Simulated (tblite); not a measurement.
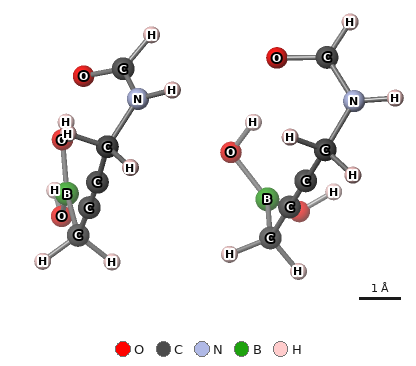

Two geometries of C$_{5}$H$_{8}$BNO$_{3}$, drawn at one scale. One is the start of a relaxation, the other its converged end. A ball-and-stick model, seen from a free direction.

Method: GFN2-xTB geometry optimisation, gas phase in tblite. 

Question: Which one is relaxed?

Answer: The left one is the relaxed one. After 151 geometry steps the energy has fallen by 1.931 eV. An H atom moves most after the best rigid fit: 1.94 Å. By element the largest moves are H 1.94 Å, O 1.04 Å, C 0.40 Å, N 0.26 Å, B 0.24 Å. Some distances before and after: B–O 1.466 → 1.342 Å, B–O 1.455 → 1.356 Å, C–N 1.424 → 1.340 Å, C–O 1.251 → 1.209 Å. Bond angles that change, for instance: B–O–H 104.6° → 120.5°, B–O–H 103.9° → 113.1°, N–C–H 119.3° → 112.0°. Groups turn about B–O by about 90°, B–O by about 90°, B–C by about 55°.

The GFN2-xTB geometry optimisation behind this (18 atoms in its input) took 3.6 s on one thread of Intel Xeon at 2.5 GHz, with a peak memory of 0.18 GiB. The host was shared, so the time is rough.
